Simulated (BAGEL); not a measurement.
# One shape, several levels: C2H2FOS+ (SMILES [O+]#CSCF)

Aim: a comparison of 4 runs (HF/6-31G*, B3LYP/6-31G*, PBE0/6-31G*, RI-MP2/6-31G*) of C2H2FOS+. 

Program for the calculation: BAGEL 1.2.2.

7 further runs of the same task are left out: 7 set aside as unsound or not needed.

**1. The system as given**

C2H2FOS+: 7 atoms, total charge +1, spin state singlet. As SMILES, `[O+]#CSCF`. Geometry: relaxed at GFN2-xTB. This is one conformer, not always the lowest.

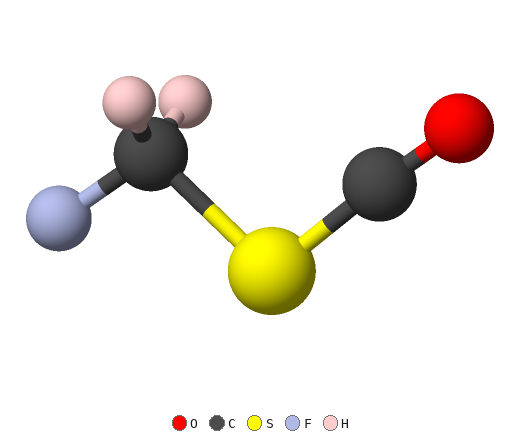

The structure, seen from a chosen angle (oxygen red, carbon dark grey, sulfur yellow, fluorine light blue, hydrogen pink).

**2. A single-point energy at HF/6-31G(d) (density fitting with qzvpp-jkfit, spherical functions) (run 1)**

job.json

```json
{ "bagel": [

{
  "title": "molecule",
  "basis": "6-31gs.json",
  "df_basis": "qzvpp-jkfit",
  "angstrom": "true",
  "geometry": [
    { "atom": "O", "xyz": [    1.153380,   -2.061240,    1.320330 ] },
    { "atom": "C", "xyz": [    0.313410,   -1.527110,    0.783540 ] },
    { "atom": "S", "xyz": [   -0.933810,   -0.852070,    0.037060 ] },
    { "atom": "C", "xyz": [   -0.163870,    0.869330,   -0.439380 ] },
    { "atom": "F", "xyz": [   -1.126730,    1.487850,   -1.086250 ] },
    { "atom": "H", "xyz": [    0.072350,    1.398170,    0.489870 ] },
    { "atom": "H", "xyz": [    0.685270,    0.685070,   -1.105170 ] }
  ]
},
{ "title": "hf", "charge": 1 },
{ "title": "print", "file": "orbitals.molden", "orbitals": "true" }

]}
```

The basis set 6-31G* is read from a file made from the Basis Set Exchange's data (not shown).

Run with:

```
$ BAGEL_NUM_THREADS=1 BAGEL job.json > job.out
```

Standard output:

```text
* using 1 threads per process

  ===============================================================
  ===============================================================

  *** Geometry ***

  { "atom" : "O", "xyz" : [      2.179572,     -3.895179,      2.495062 ] },
  { "atom" : "C", "xyz" : [      0.592259,     -2.885820,      1.480676 ] },
  { "atom" : "S", "xyz" : [     -1.764645,     -1.610179,      0.070033 ] },
  { "atom" : "C", "xyz" : [     -0.309669,      1.642796,     -0.830308 ] },
  { "atom" : "F", "xyz" : [     -2.129211,      2.811629,     -2.052715 ] },
  { "atom" : "H", "xyz" : [      0.136722,      2.642158,      0.925720 ] },
  { "atom" : "H", "xyz" : [      1.294973,      1.294595,     -2.088469 ] },

  Number of auxiliary basis functions:      468

  Since a DF basis is specified, we compute 2- and 3-index integrals:
    o Being stored without compression. Storage requirement is 0.023 GB

  Number of basis functions:       78
  Number of electrons      :       47

    * METHOD: MOLECULE                             0.24

  *** RHF ***

  === Nuclear Repulsion ===
   207.3863088261

      * DIIS with orbital gradients will be used.

  === RHF iteration (6-31gs.json) ===
      0       -648.09852552          0.02521102           0.06
      1       -648.17803644          0.02360269           0.06
      2       -648.37190535          0.00240014           0.06
[... 13 lines of this table left out ...]
     16       -648.37560354          0.00000001           0.06
    * SCF iteration converged.

    * Permanent dipole moment:
           (   -0.661154,     0.219793,    -0.357651) a.u.

    * METHOD: HF                                   1.24

    * METHOD: PRINT                                0.02

  ===============================================================
```

Run time: 1.6 s. Hardware: 1 thread of Arm Neoverse V1, shared host; peak memory 0.11 GiB.

**3. The energy at B3LYP/6-31G(d) (density fitting with qzvpp-jkfit, spherical functions) (run 2)**

input.json

```json
{ "bagel" : [

{
  "title" : "molecule",
  "basis" : "6-31gs.json",
  "df_basis" : "qzvpp-jkfit",
  "angstrom" : "true",
  "geometry" : [
    { "atom" : "O", "xyz" : [    1.153380,   -2.061240,    1.320330 ] },
    { "atom" : "C", "xyz" : [    0.313410,   -1.527110,    0.783540 ] },
    { "atom" : "S", "xyz" : [   -0.933810,   -0.852070,    0.037060 ] },
    { "atom" : "C", "xyz" : [   -0.163870,    0.869330,   -0.439380 ] },
    { "atom" : "F", "xyz" : [   -1.126730,    1.487850,   -1.086250 ] },
    { "atom" : "H", "xyz" : [    0.072350,    1.398170,    0.489870 ] },
    { "atom" : "H", "xyz" : [    0.685270,    0.685070,   -1.105170 ] }
  ]
},
{
  "title" : "ks",
  "xc_func" : "b3lyp",
  "charge" : 1
},
{
  "title" : "print",
  "file" : "orbitals.molden",
  "orbitals" : "true"
}

]}
```

The basis set 6-31G* is read from a file made from the Basis Set Exchange's data (not shown).

Run with:

```
$ BAGEL_NUM_THREADS=1 BAGEL input.json > input.out
```

Standard output:

```text
* using 1 threads per process

  ===============================================================
  ===============================================================

  *** Geometry ***

[... 20 lines left out ...]
    * Removing 12458 points whose weight is below 1.00e-10
[... 2 lines left out ...]
  === Nuclear Repulsion ===
   207.3863088261

       - DIIS with orbital gradients will be used.

  === KS iteration (b3lyp / 6-31gs.json) ===
      0       -609.45721829          0.13277472           0.31
      1       -547.28607953          0.21359669           0.27
      2       -546.97286485          0.23539617           0.28
[... 17 lines of this table left out ...]
     20       -650.31169719          0.00000000           0.31
    * SCF iteration converged.

    * Permanent dipole moment:
           (   -0.535674,     0.155984,    -0.280870) a.u.

    * METHOD: KS                                   6.56

    * METHOD: PRINT                                0.02

  ===============================================================
```

Wall time 6.9 s (1 thread of Arm Neoverse V1, shared host); peak memory 0.36 GiB.

Run 3 isn't shown in full; the table further down has it.

**4. A single-point energy at RI-MP2/6-31G(d) (density fitting with qzvpp-jkfit, spherical functions) (run 4)**

mp2.json

```json
{ "bagel" : [

{
  "title" : "molecule",
  "basis" : "6-31gs.json",
  "df_basis" : "qzvpp-jkfit",
  "angstrom" : true,
  "geometry" : [
    { "atom" : "O", "xyz" : [    1.153380,   -2.061240,    1.320330 ] },
    { "atom" : "C", "xyz" : [    0.313410,   -1.527110,    0.783540 ] },
    { "atom" : "S", "xyz" : [   -0.933810,   -0.852070,    0.037060 ] },
    { "atom" : "C", "xyz" : [   -0.163870,    0.869330,   -0.439380 ] },
    { "atom" : "F", "xyz" : [   -1.126730,    1.487850,   -1.086250 ] },
    { "atom" : "H", "xyz" : [    0.072350,    1.398170,    0.489870 ] },
    { "atom" : "H", "xyz" : [    0.685270,    0.685070,   -1.105170 ] }
  ]
},
{ "title" : "hf", "charge" : 1 },
{ "title" : "mp2", "charge" : 1, "ncore" : 9 }

]}
```

The basis set 6-31G* is read from a file made from the Basis Set Exchange's data (not shown).

Run with:

```
$ BAGEL_NUM_THREADS=1 BAGEL mp2.json > mp2.out
```

Standard output:

```text
* using 1 threads per process

  ===============================================================
  ===============================================================

  *** Geometry ***

[... 31 lines left out ...]
    * SCF iteration converged.
[... 1 line left out ...]
    * Permanent dipole moment:
[... 2 lines left out ...]
    * METHOD: HF                                   1.19

  *** RHF ***

  === Nuclear Repulsion ===
   207.3863088261

      * DIIS with orbital gradients will be used.

  === RHF iteration (6-31gs.json) ===
      0       -648.37560354          0.00000000           0.05
    * SCF iteration converged.

    * Permanent dipole moment:
           (   -0.661154,     0.219793,    -0.357651) a.u.

  === DF-MP2 calculation ===

    * freezing 9 orbitals
    * 3-index integral transformation done
    * assembly done

      MP2 correlation energy:   -0.7099249685      0.04

      MP2 total energy:       -649.0855285041

    * METHOD: MP2                                  0.17

  ===============================================================
```

Wall time 1.7 s (1 thread of Arm Neoverse V1, shared host); peak memory 0.11 GiB.

**5. The series**

| run | level | frozen core orbitals | energy (Eh) | HOMO energy (eV) | LUMO energy (eV) | HOMO–LUMO gap (eV) | wall time |
| --- | --- | --- | --- | --- | --- | --- | --- |
| 1 | HF/6-31G* (density fitting with qzvpp-jkfit, spherical functions) | – | -648.375604 | -18.20 | -4.91 | 13.29 | 1.6 s |
| 2 | B3LYP/6-31G* (density fitting with qzvpp-jkfit, spherical functions) | – | -650.311697 | -14.91 | -9.17 | 5.74 | 6.9 s |
| 3 | PBE0/6-31G* (density fitting with qzvpp-jkfit, spherical functions) | – | -649.894920 | -15.18 | -8.98 | 6.20 | 7.5 s |
| 4 | RI-MP2/6-31G* (density fitting with qzvpp-jkfit, spherical functions) | 9 | -649.085529 | – | – | – | 1.7 s |

**6. Results**

| quantity | value |
| --- | --- |
| run 4: total energy | -649.08553 Eh |
| run 4: correlation energy (9 core orbitals frozen) | -709.9 mEh |

What this shows: Over runs 1, 2, 3 the HOMO–LUMO gap runs from 5.74 eV (B3LYP/6-31G*) to 13.29 eV (HF/6-31G*). Exact exchange widens orbital gaps. Totals of different functionals can't be ranked against each other. All runs together took 18 s, the longest 7.5 s.
